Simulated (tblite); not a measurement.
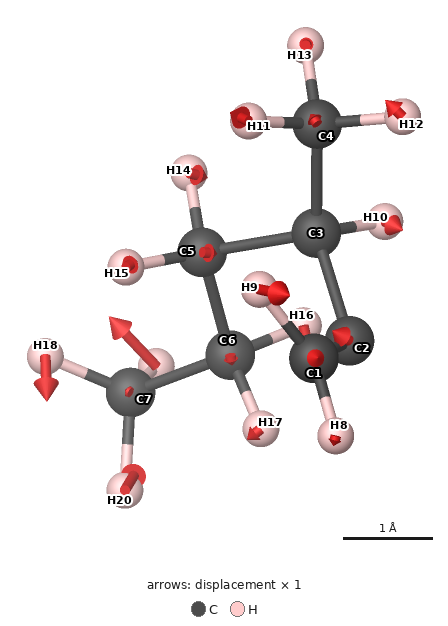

This is a relaxation of C7H13 (multiplicity 2). The starting structure is drawn; red arrows show the displacements, at their true length. The two geometries are superimposed by the best rigid fit.

Style: ball-and-stick. Shown from a free direction.

The calculation used GFN2-xTB geometry optimisation, gas phase (tblite). 

**Atoms of which element are displaced furthest, and by how much?**

Hydrogen: up to 0.85 Å, against 0.30 Å for carbon.

**Describe the change and its energy.**

An H atom moves most after the best rigid fit: 0.85 Å. By element the largest moves are H 0.85 Å, C 0.30 Å. Near-neighbour distances that change, for instance: C–C 1.489 → 1.542 Å, C–C 1.502 → 1.461 Å, C–H 1.126 → 1.088 Å, C–C 1.319 → 1.293 Å. Among the angles between lasting bonds that change: C–C–C 122.5° → 142.8°, C–C–C 103.7° → 112.0°, C–C–H 117.7° → 124.2°. Among other motions, groups turn about C–C by about 50°, C–C by about 25°. Over 114 geometry steps the energy falls by 15.2 kcal/mol.

Timing: the GFN2-xTB geometry optimisation behind this (20 atoms in its input) took 0.69 s on one thread of Arm Neoverse V1, with a peak memory of 0.18 GiB. The host was shared, so the time is rough.
